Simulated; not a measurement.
# Se chain started as a zigzag: period, moment and channels by functional, part 3 of 4

Wanted: the relaxed geometry and the open channels of the Se chain started as a zigzag, by several methods.

DFT PBE, plane waves, PAW; relaxation of a chain's period (the session's first sound run).

So far, conductance of the lead as this run defines it (G₀): 2.00 in steps 3, 5 and 7.

## (8) Relaxing the period

This step: DFT LDA, plane waves, PAW; relaxation of a chain's period.

The relaxation is repeated under another functional. LDA has no gradient terms and tends to overbind, so it marks the short end of the likely bond lengths.

The input, input.yaml:

```yaml
crystal:
  lattice:
    - [9.0, 0.0, 0.0]
    - [0.0, 7.5, 0.0]
    - [0.0, 0.0, 4.0262410234]
  atoms:
    - { symbol: Se, position: [0.440533602, 0.5, 0.0], spin: 0.3 }
    - { symbol: Se, position: [0.559466398, 0.5, 0.5], spin: 0.3 }
magnetization:
  spin_polarized: true
kpoints:
  mp_grid: { grid: [1, 1, 20] }
scf:
  occupations: { method: fermi_dirac, width: 0.05 }
hamiltonian:
  xc: lda
relax:
  cell: { fix: [a, b, alpha, beta, gamma] }
  max_steps: 60
```

Run with:

```console
dft run input.yaml --threads 4 --pin off --max-ram 8192MiB --backend cpu --events-out ev --progress --plain --runs-dir out
```

Numbers of over 12 decimals in the logs are rounded to 6 here.

The log of the run:

```text
[...]
Crystal: 2 atoms, lattice volume = 271.771 Å³
Basis set: ecut = 420 eV, 5335 PW (Γ)
Bands: 21, of which v1, the nominal top of the filled ones, is band 16 counted from 1 (15 counted from 0)
Symmetry: 8 space group operations
[...]
k-points: 11 of 20
[...]
Starting moments: Σ|m| = 0.6 μB on 2 of 2 sites
[...]
-0.000000       0.000000       0.024937
  P = ⅓ Tr σ = 0.0307 GPa (0.307 kbar)
--- Relaxed structure (7 steps of the walk, 6 accepted, 1 SCFs on fresh bases) ---
[...]
cell:  # Å, volume = 274.8810 Å³
    - [9.0, 0.0, 0.0]
    - [0.0, 7.5, 0.0]
    - [0.0, 0.0, 4.072312]
  atoms:
    - { symbol: Se, position: [0.435295, 0.500000, 0.0] }
    - { symbol: Se, position: [0.564705, 0.500000, 0.500000] }
[key lines of the parts left out:]
SCF converged after 7 iterations
Magnetization: -0.0000 μB (16.0000 up, 16.0000 down)
Free energy (F): -10765.417649 eV
Fermi energy:    -2.911225 eV
```

Run time: 15 s. Hardware: 4 threads of Arm Neoverse V1, shared host; peak memory 0.55 GiB.

The steps of the relaxation:

```csv
step,energy less that of the first step (eV),largest force component (eV/Å),pressure (GPa),volume (Å³)
1,0.0000,1.3071,0.84,271.77
2,-0.0596,0.2195,-0.06,269.51
3,-0.0659,0.1258,0.06,270.85
4,0.0646,1.1782,0.39,284.14
5,-0.0692,0.2474,0.02,277.18
6,-0.0724,0.0885,0.05,273.39
7,-0.0741,0.0075,0.03,274.88
8*,-0.0742,0.0076,0.03,274.88
```

Relaxation steps marked * repeat the geometry before them on a plane-wave basis chosen anew for their cell, so energy and pressure can jump there. Relaxation step 4 was tried and not accepted.

The run keeps the 8 symmetry operations that it works with, so distortions that break them were not tested.

```csv
cell as run,before,after,change
c (Å),4.026,4.072,+1.1 %
```

The atoms that moved most (Å, along periodic axes as changes of fractional coordinates times the final cell, across vacuum about the mean position):

```csv
atom,dx,dy,dz,length
Se1,-0.047,0.000,0.000,0.047
Se2,0.047,0.000,0.000,0.047
```

Final coordinates:

```xyz
2
Lattice="9.0000 0.0000 0.0000 0.0000 7.5000 0.0000 0.0000 0.0000 4.0723" Properties=species:S:1:pos:R:3
Se    3.9177    3.7500    0.0000
Se    5.0823    3.7500    2.0362
```

The cell's length comes to 4.072 Å, -1.6 % against the first run, with no moment.

The cell grew by 1.1 % in its periodic edges. First to last step the energy falls by 0.074 eV, across changes of basis; the largest move, 0.047 Å, is that of Se1 and 1 other atom alike.

## (9) The perfect wire, level LDA, cutoff 420 eV

This step: DFT LDA, plane waves, PAW; channels and complex bands of a perfect chain.

The channels are counted again under LDA, at the period that it gave.

The input, input.yaml:

```yaml
crystal:
  lattice:
    - [9.0, 0.0, 0.0]
    - [0.0, 7.5, 0.0]
    - [0.0, 0.0, 4.0723116836]
  atoms:
    - { symbol: Se, position: [0.435294993, 0.5, 0.0] }
    - { symbol: Se, position: [0.564705007, 0.5, 0.5] }
kpoints:
  mp_grid: { grid: [1, 1, 20] }
  band_path: { path: ["Γ", Z], npoints: 60 }
scf:
  occupations: { method: fermi_dirac, width: 0.05 }
hamiltonian:
  xc: lda
output:
  transmission:
    e_range: [-2, 2]
    de: 0.035
    kmesh: [1, 1]
    reduced_basis: true
    leads: [[0, 0]]
  dos: { projected: true, e_range: [-6, 4] }
```

The log of the run:

```text
[...]
Crystal: 2 atoms, lattice volume = 274.881 Å³
Basis set: ecut = 420 eV, 5387 PW (Γ)
Bands: 20, of which v1, the nominal top of the filled ones, is band 16 counted from 1 (15 counted from 0)
Symmetry: 8 space group operations
[...]
k-points: 11 of 20
[...]
k-point 10: bands = [... 12 lower, -6.8249, -6.8249, -4.6580, -4.6580, 0.3827, 0.3827, 3.0951, 3.0951]
--- Transmission ---
  basis      : 595 plane waves across, 6 finite elements along
  points     : 1, standing for a mesh of 1 x 1
[...]
crystal 0  : Se2, at the sites [0, 0], period 4.0723 Å: whole cells are its period
[...]
filled         : 40.8 meV under the level at which it is neutral
    channels       : 2.000000e0 a spin
[...]
[key lines of the parts left out:]
SCF converged after 6 iterations
Free energy (F): -10765.417649 eV
Fermi energy:    -2.911336 eV
```

Run time: 19 s. Hardware: 4 threads; peak memory 0.61 GiB.

At the computed energy nearest the Fermi level there are 2 channels a spin, and the thermal average gives 2.00 G₀.

## (10) Side by side

Times are for 4 threads of Arm Neoverse V1, shared host. The series side by side:

```csv
no.,level,conductance of the lead as this run defines it (G₀),time,memory (GiB)
1,PBE,2.000,19 s,0.63
2,r2SCAN,2.000,22 s,1.0
3,RPBE,2.000,20 s,0.65
4,LDA,2.000,19 s,0.61
```

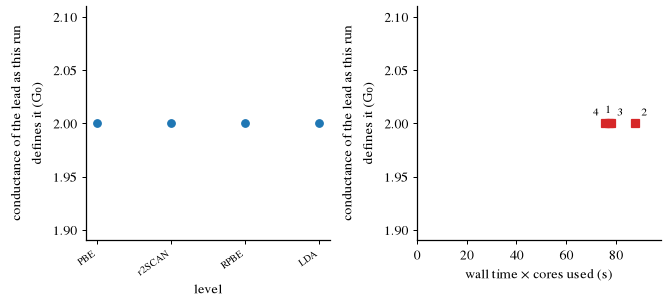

The series as plots; the last panel sets the first result against cost, with the runs numbered as in the table.

## (11) The relaxed wire, cutoff 1170.09 eV

This step: DFT PBE, plane waves, norm-conserving; relaxation of a chain's period.

The same functional on other atomic datasets tests how far the result hangs on the treatment of the cores. Against the first PBE run of this kind, the cutoff is 1170.09 eV against 420.

The input, input.yaml:

```yaml
crystal:
  lattice:
    - [9.0, 0.0, 0.0]
    - [0.0, 7.5, 0.0]
    - [0.0, 0.0, 4.0262410234]
  atoms:
    - { symbol: Se, position: [0.440533602, 0.5, 0.0], spin: 0.3 }
    - { symbol: Se, position: [0.559466398, 0.5, 0.5], spin: 0.3 }
magnetization:
  spin_polarized: true
kpoints:
  mp_grid: { grid: [1, 1, 20] }
scf:
  occupations: { method: fermi_dirac, width: 0.05 }
hamiltonian:
  xc: pbe
  pseudopotentials: { kind: nc }
relax:
  cell: { fix: [a, b, alpha, beta, gamma] }
  max_steps: 60
```

The log of the run:

```text
[...]
Crystal: 2 atoms, lattice volume = 271.771 Å³
Basis set: ecut = 1170.089609 eV, 24737 PW (Γ), exchange–correlation on 216×180×90 points (8 copies of the dense FFT grid, shifted against one another)
Bands: 21, of which v1, the nominal top of the filled ones, is band 16 counted from 1 (15 counted from 0)
Symmetry: 8 space group operations
[...]
-0.000000       0.000000       0.018464
  P = ⅓ Tr σ = 0.0304 GPa (0.304 kbar)
--- Relaxed structure (8 steps of the walk, 7 accepted, 1 SCFs on fresh bases) ---
[...]
cell:  # Å, volume = 279.2991 Å³
    - [9.0, 0.0, 0.0]
    - [0.0, 7.5, 0.0]
    - [0.0, 0.0, 4.137764]
  atoms:
    - { symbol: Se, position: [0.434304, 0.500000, 0.0] }
    - { symbol: Se, position: [0.565696, 0.500000, 0.5] }
[key lines of the parts left out:]
SCF converged after 6 iterations
Magnetization: -0.0000 μB (16.0000 up, 16.0000 down)
Free energy (F): -6597.441631 eV
Fermi energy:    -2.733967 eV
```

It took 80 s on 4 threads; peak memory 1.4 GiB; 5.2 min of CPU time.

The cell's length comes to 4.138 Å, -0.0 % against the first run, with no moment.

## (12) Relaxing the period

This step: DFT PBE, plane waves, PAW; relaxation of a chain's period.

No moment formed, so a run without spin should agree; this checks it and saves time.

input.yaml, the sections that differ from step 11:

```yaml
crystal:
  lattice:
    - [9.0, 0.0, 0.0]
    - [0.0, 7.5, 0.0]
    - [0.0, 0.0, 4.0262410234]
  atoms:
    - { symbol: Se, position: [0.440533602, 0.5, 0.0] }
    - { symbol: Se, position: [0.559466398, 0.5, 0.5] }
hamiltonian:
  xc: pbe
# kpoints, scf, relax: as in step 11
# magnetization: removed
```

The log of the run:

```text
[...]
Crystal: 2 atoms, lattice volume = 271.771 Å³
Basis set: ecut = 420 eV, 5335 PW (Γ), exchange–correlation on 128×108×54 points (8 copies of the dense FFT grid, shifted against one another)
Bands: 20, of which v1, the nominal top of the filled ones, is band 16 counted from 1 (15 counted from 0)
Symmetry: 8 space group operations
[...]
k-points: 11 of 20
[...]
0.002449       0.000000       0.000000
        0.000000       0.078749       0.000000
        0.000000       0.000000       0.018002
  P = ⅓ Tr σ = 0.0331 GPa (0.331 kbar)
--- Relaxed structure (9 steps of the walk, 7 accepted, 2 SCFs on fresh bases) ---
[...]
cell:  # Å, volume = 279.3451 Å³
    - [9.0, 0.0, 0.0]
    - [0.0, 7.5, 0.0]
    - [0.0, 0.0, 4.138446]
  atoms:
    - { symbol: Se, position: [0.434328, 0.5, 0.0] }
    - { symbol: Se, position: [0.565672, 0.5, 0.5] }
[key lines of the parts left out:]
SCF converged after 3 iterations
Free energy (F): -10937.598344 eV
Fermi energy:    -2.825367 eV
```

Run time: 9.2 s. Hardware: 4 threads; peak memory 0.52 GiB.

The cell's length comes to 4.138 Å, +0.0 % against the first run, with spin left out.

## (13) Side by side

Times are for 4 threads of Arm Neoverse V1, shared host. The runs compared:

```csv
no.,level,cell length along the wire (Å),time,memory (GiB)
1,PBE,4.138,24 s,0.58
2,r2SCAN,3.998,44 s,1.1
3,RPBE,4.163,23 s,0.59
4,LDA,4.072,15 s,0.55
5,"PBE, NC files",4.138,80 s,1.4
6,"PBE, no spin",4.138,9.2 s,0.52
```

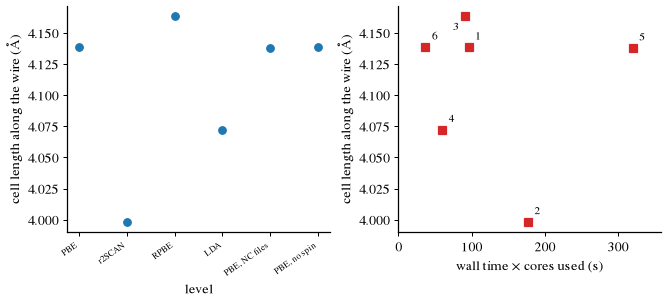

The series as plots; the last panel sets the first result against cost, with the runs numbered as in the table.

## (14) With spin-orbit coupling

This step: DFT PBE, plane waves, fully relativistic PAW; channels of a perfect chain with spin-orbit coupling.

Spin-orbit coupling mixes the spins and splits bands that cross or touch without it, so it can open or close channels. Fully relativistic datasets take the place of the scalar ones. The window is narrow, since spinor matrices are twice as large.

The input, input.yaml:

```yaml
crystal:
  lattice:
    - [9.0, 0.0, 0.0]
    - [0.0, 7.5, 0.0]
    - [0.0, 0.0, 4.1384391427]
  atoms:
    - { symbol: Se, position: [0.434328155, 0.5, 0.0] }
    - { symbol: Se, position: [0.565671845, 0.5, 0.5] }
kpoints:
  mp_grid: { grid: [1, 1, 20] }
  band_path: { path: ["Γ", Z], npoints: 60 }
scf:
  occupations: { method: fermi_dirac, width: 0.05 }
hamiltonian:
  xc: pbe
  pseudopotentials: { kind: paw_fr }
output:
  transmission:
    e_range: [-0.42, 0.42]
    de: 0.035
    kmesh: [1, 1]
    reduced_basis: false
    leads: [[0, 0]]
magnetization:
  noncollinear: true
  spin_orbit: true
```

The log of the run:

```text
[...]
non-collinear run that drives no moment, with spin-orbit: no starting moment large enough to seed its density (crystal.atoms[].spin), no starting occupations that ask for one, no magnetisation constraint and no magnetic field, so the semilocal B_xc is pinned to zero
Crystal: 2 atoms, lattice volume = 279.345 Å³
Basis set: ecut = 420 eV, 5463 PW (Γ)
Bands: 40, of which v1, the nominal top of the filled ones, is band 32 counted from 1 (31 counted from 0)
Symmetry: 8 space group operations + 8 with time reversal
[...]
k-points: 11 of 20
Projection manifold: j_resolved (fully-relativistic pseudo-atomic orbitals)
[...]
SCF iter   1: F=—  HF=-10937.966705 eV  |F-HF|=—  |Δ(HF+E_count)|=         —  Δρ=8.64e-3  dr2=1.34e-1  dr2_m=0.00e0 (ungated)  ethr=4.25e-4  |M|=0.00e0 ∫|m|=0.00e0 μB  |m|>n=0.0e0 m-floor=0.0e0 τ_xc=0.0e0  β_m=0.30  ⟨swp⟩=2.0  Hψ=1567  notcnv=0
[...]
spin=Noncollinear: Resta preconditioning applied to the charge; magnetization (m_x, m_y, m_z) channels mix plain (no charge-response kernel on spin).
SCF iter   2: F=—  HF=-10937.954220 eV  |F-HF|=—  |Δ(HF+E_count)|=   1.25e-2  Δρ=6.03e-3  dr2=6.58e-2  dr2_m=0.00e0 (ungated)  ethr=4.19e-4  |M|=0.00e0 ∫|m|=0.00e0 μB  |m|>n=0.0e0 m-floor=0.0e0 τ_xc=0.0e0  β_m=0.64  ⟨swp⟩=2.1  Hψ=240  notcnv=0
[...]
SCF iter   6: F=-10937.945261 eV  HF=-10937.945261 eV  |F-HF|=3.25e-8  |Δ(HF+E_count)|=   2.01e-7  Δρ=3.97e-6  dr2=4.34e-8  dr2_m=0.00e0 (ungated)  ethr=3.13e-10  |M|=0.00e0 ∫|m|=0.00e0 μB  |m|>n=0.0e0 m-floor=0.0e0 τ_xc=0.0e0  ⟨swp⟩=8.4  Hψ=871  notcnv=0
SCF 1 converged in 6 iterations: F = -10937.945261 eV  dr2 = 4.34e-8
[...]
transmission: 6 of 6 steps passed
Second SCF, for the conductance: iteration 1, dr2 5.530e-4 eV
Second SCF, for the conductance: iteration 2, dr2 1.880e-4 eV
Second SCF, for the conductance: iteration 3, dr2 1.885e-6 eV
Second SCF, for the conductance: iteration 4, dr2 9.645e-8 eV
Second SCF, for the conductance: iteration 5, dr2 1.456e-8 eV
transmission: 6 of 6 steps passed
SCF converged after 6 iterations
Magnetization: |M| = 0.0000 μB,  M = (+0.0000, +0.0000, +0.0000) μB
Absolute magnetization: 0.0000 μB (∫|m|)
  site 0: m = (+0.0000, +0.0000, +0.0000) μB, |m| = 0.0000 μB  (R = 0.98 Å)
  site 1: m = (+0.0000, +0.0000, +0.0000) μB, |m| = 0.0000 μB  (R = 0.98 Å)
Free energy (F): -10937.945261 eV
[...]
Internal energy: -10937.939141 eV  (E = F + TS)
E sigma→0 (E₀):  -10937.942201 eV
Entropy (-TS):   -0.006120 eV (-3.060 meV/atom)
Fermi energy:    -2.812677 eV
[...]
--- Band table (eV; the first three rows and the last of 11) ---
  k-point 0: bands = [... 28 lower, -4.4118, -4.4118, -4.1149, -4.1149, -2.2254, -2.2254, 0.1499, 0.1499, ... 4 higher]
  k-point 1: bands = [... 28 lower, -4.3169, -4.3169, -4.1454, -4.1454, -2.2564, -2.2564, 0.1167, 0.1167, ... 4 higher]
  k-point 2: bands = [... 28 lower, -4.2809, -4.2809, -3.9992, -3.9992, -2.3482, -2.3482, 0.0463, 0.0463, ... 4 higher]
  k-point 10: bands = [... 28 lower, -4.4638, -4.4638, -4.4638, -4.4638, 0.3556, 0.3556, 0.3556, 0.3556, ... 4 higher]
--- Transmission ---
  basis      : 595 plane waves across, 6 finite elements along
  points     : 1, standing for a mesh of 1 x 1
  filling    : by a second SCF (5 iterations) under fermi_dirac of width 0.025852 eV on a mesh of 1 x 1 x 116, whose Fermi level is -2.779200 eV
[...]
crystal 0  : Se2, at the sites [0, 0], period 4.1384 Å: whole cells are its period
[...]
filled         : 0.0 meV over the level at which it is neutral
    channels       : 0.000000e0 of both spins
[...]
slowest decay  : 0.0135 /Å at (0.0000, 0.0000)
```

Elapsed: 35 min, on 4 threads; peak memory 6.4 GiB.

Numbers from this step:

| Property | Result |
| --- | --- |
| energy at zero smearing | -10937.9422 eV |
| conductance of the lead as this run defines it | 0.3278 G₀ |
| slowest decay in the lead at the energy nearest the Fermi level | 0.0135 Å⁻¹ |
| channels at the energy nearest the Fermi level, both spins | 0 |
| band gap | 0.1310 eV |

Table of open channels of the lead, both spins by energy, zero at the Fermi level:

```csv
energy (eV),"open channels of the lead, both spins"
-0.420,4
-0.315,4
-0.245,4
-0.140,4
-0.035,0
0.000,0
0.035,0
0.140,4
0.245,4
0.315,4
0.420,4
```

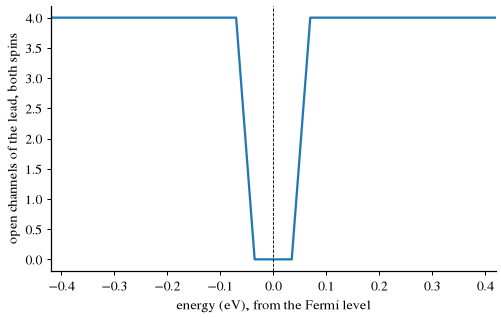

Open channels of the lead, both spins against energy.

The slowest values at each energy, most degenerate partners merged, listed up to 1.5 1/Å. Table of Im kz of the slowest decaying states by energy, zero at the Fermi level:

```csv
energy (eV),decay 1 (Å⁻¹),decay 2 (Å⁻¹),decay 3 (Å⁻¹),decay 4 (Å⁻¹)
-0.420,0.379,0.722,1.15,1.16
-0.350,0.396,0.703,1.14,1.15
-0.280,0.414,0.683,1.13,1.14
-0.175,0.445,0.648,1.12,1.13
-0.105,0.471,0.618,1.11,1.12
-0.035,0.0110,0.516,0.569,1.10
0.000,0.0135,0.541,1.10,1.10
0.035,0.0114,0.540,1.10,1.10
0.105,0.537,1.09,1.09,1.22
0.175,0.534,1.08,1.08,1.21
0.280,0.529,1.06,1.07,1.20
0.350,0.526,1.05,1.06,1.19
0.420,0.522,1.04,1.05,1.18
```

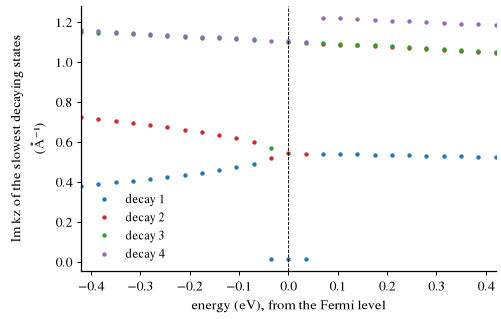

Im kz of the slowest decaying states against energy.

The electronic bands at the labelled points (eV, zero at the Fermi level):

```csv
point,band 29,band 30,band 31,band 32,band 33,band 34,band 35,band 36
Γ,-1.60,-1.60,-1.30,-1.30,0.59,0.59,2.96,2.96
Z,-1.65,-1.65,-1.65,-1.65,3.17,3.17,3.17,3.17
```

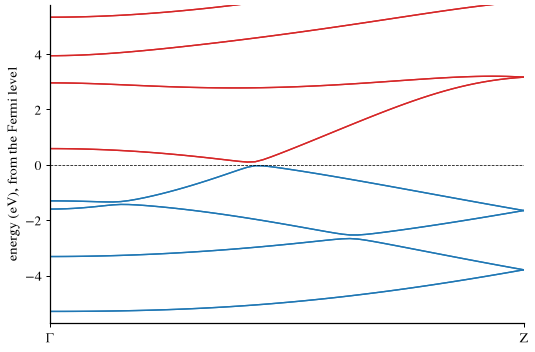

Electronic bands along the path; lines of filled and empty bands in two colours.

At the computed energy nearest the Fermi level there are 0 spinor channels, and the thermal average gives 0.328 G₀; the gap is 0.13 eV.

(Continued in part 4 of 4.)

[Logs are printed without paths, hosts, clocks, repeated set-up lines and the standing remarks that a program may print on its own settings, such as how far it seeks lower states.]

[Hosts, paths, dates, database ids (printed as entryN), source tags and the programs' standing remarks are cut or masked in the printed files.]
